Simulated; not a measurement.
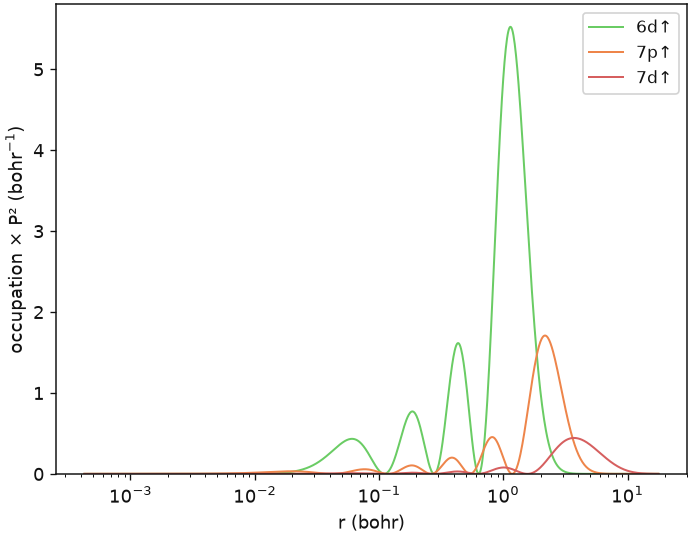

The neutral oganesson atom; electrons: [Rn] 5f14 6d10 7p6 7d2 (high spin). Theory: scalar-relativistic Kohn-Sham, r2SCAN, spin-polarised, spherical densities, finite nucleus (computed with the in-house radial solver).

The plot shows the radial probability densities P² of 7p up, 6d up and 7d up, each times its occupation.

**Read the plot.**

6d up: outer maximum at 1.14 bohr, ⟨r⟩ = 1.28 bohr, 3 nodes, eigenvalue −47.5 eV; 7p up: outer maximum at 2.17 bohr, ⟨r⟩ = 2.47 bohr, 5 nodes, eigenvalue −13.9 eV; 7d up: outer maximum at 3.70 bohr, ⟨r⟩ = 5.04 bohr, 4 nodes, eigenvalue −1.26 eV.

The run behind this took 0.32 s on one thread of Arm Neoverse V2. The host was shared with other jobs.
